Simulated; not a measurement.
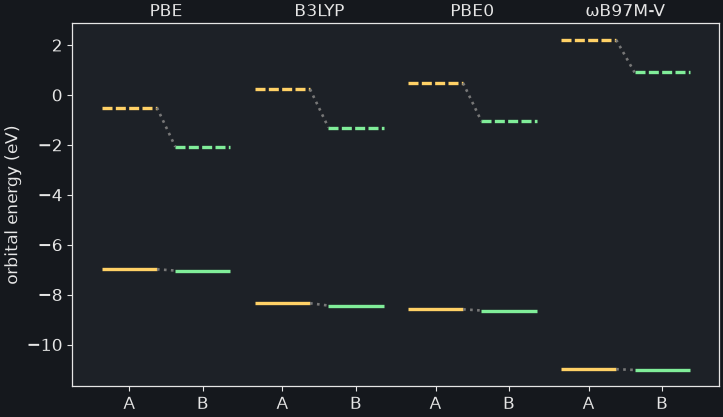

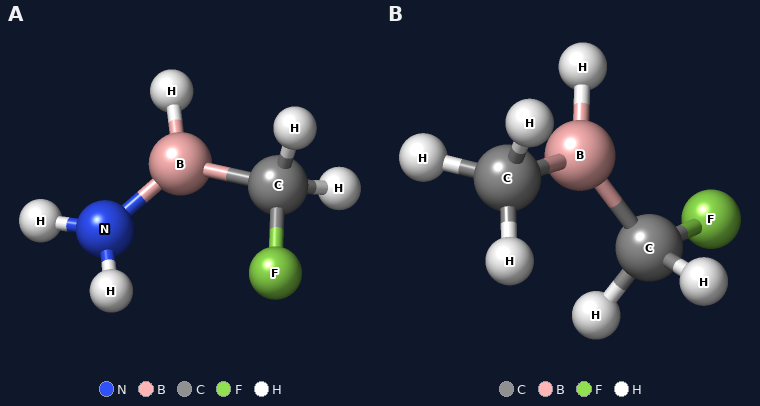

One change: A, CH₅BFN (SMILES NBCF), becomes B, C₂H₆BF (SMILES CBCF). NH₂ on B is replaced by CH₃. HOMO (solid) and LUMO (dashed) computed in def2-TZVPP at PBE0-D4/def2-TZVP geometries, both minima by their frequencies, gas phase. Empty levels above zero depend strongly on the basis.

Question: What does the change do to HOMO and LUMO?

Answer: PBE: the HOMO falls by 0.05 eV, the LUMO falls by 1.57 eV, and the separation goes from 6.48 to 4.96 eV. B3LYP: the HOMO falls by 0.09 eV, the LUMO falls by 1.53 eV, and the separation goes from 8.58 to 7.14 eV. PBE0: the HOMO falls by 0.05 eV, the LUMO falls by 1.53 eV, and the separation goes from 9.07 to 7.58 eV. ωB97M-V: the HOMO falls by 0.03 eV, the LUMO falls by 1.30 eV, and the separation goes from 13.20 to 11.92 eV.

Question: Do the functionals agree on the effect?

Answer: They agree on the direction for both levels; the HOMO shift lies between −0.09 and −0.03 eV and the LUMO shift between −1.57 and −1.30 eV, while the separations themselves differ by up to 7.0 eV between functionals.

Known limits of this run: one conformer of each flexible molecule.
